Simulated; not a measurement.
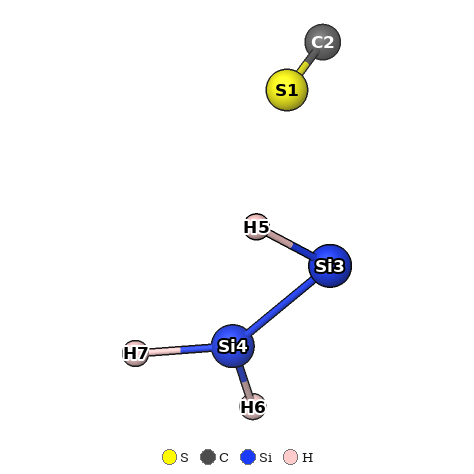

State: charge −1, singlet. The geometry was computed by an optimisation with PBE0-D4/def2-TZVPD. No frequency run is at hand to confirm it as a minimum.

What are the angles Si4–Si3–H5, Si3–Si4–H6, Si3–Si4–H7, H6–Si4–H7?

```csv
angle,degrees
Si4–Si3–H5,89.2
Si3–Si4–H6,124.5
Si3–Si4–H7,130.4
H6–Si4–H7,105.1
```

The PBE0-D4/def2-TZVPD run behind this (7 atoms in its input) took 2.1 min of wall time on 2 threads of Arm Neoverse V1. The host was shared, and the program was a development build.
